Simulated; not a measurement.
Input file:

```
crystal:
  periodic: [false, false, false]
  atoms:
    - {symbol: C, position_ang: [0.350812, 1.094864, -1.399041]}
    - {symbol: Ag, position_ang: [-1.500544, -1.922139, -2.546429]}
    - {symbol: Ge, position_ang: [-1.466171, 0.326593, -1.490961]}
    - {symbol: O, position_ang: [-2.168404, 0.284368, 0.173748]}
    - {symbol: H, position_ang: [1.028567, 0.430587, -0.843221]}
    - {symbol: H, position_ang: [0.747181, 1.228563, -2.417464]}
    - {symbol: H, position_ang: [0.309777, 2.072668, -0.893860]}
    - {symbol: H, position_ang: [-2.408221, 1.326518, -2.205795]}
    - {symbol: H, position_ang: [-1.755544, -0.393441, 0.723782]}
basis:
  gaussian:
    orbitals: def2-TZVPD
hamiltonian:
  xc: {name: PBE0}
output: {forces: true, orbitals: {seedname: orbitals}}
```

Run with:

```sh
dft run input.yaml --threads 2 --pin off --max-ram 4350MiB --events-out events.jsonl --progress --plain --runs-dir runs
```

Geometry: B3LYP-D3(BJ)/def2-SVP; core potentials replace the inner electrons of Ag.

All numbers below come from isolated molecule in a Gaussian basis; Kohn-Sham density functional theory, functional PBE0.

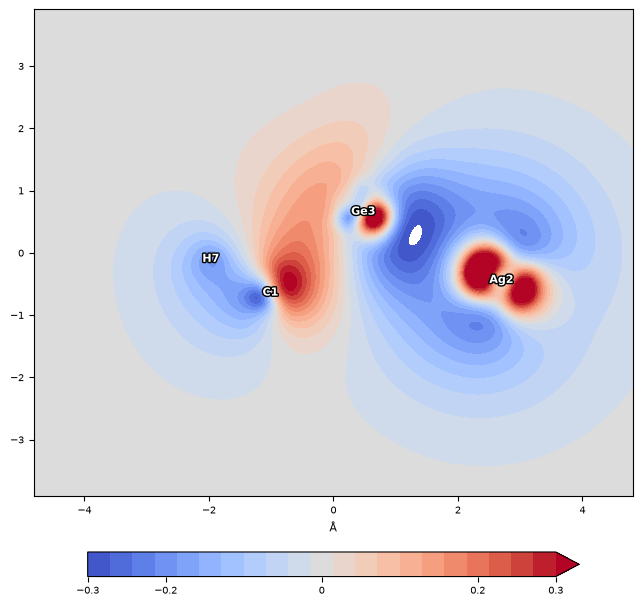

CH₅AgGeO. The HOMO on the plane of atoms Ge3, C1 and H7 (values in Å⁻³ᐟ²; the overall sign is arbitrary).

**Where does this orbital lie, and at what energy?**

Its weight (Hirshfeld) is mainly on Ag2 (about 50 %), Ge3 (about 25 %), O4 (about 10 %) and C1 (about 5 %). Its energy is −6.26 eV.

Time and hardware: the run behind this (9 atoms in its input) took 9.6 s of wall time on 2 threads of Intel Xeon at 2.7 GHz. The host was shared, so the time is rough. The program was a development build.
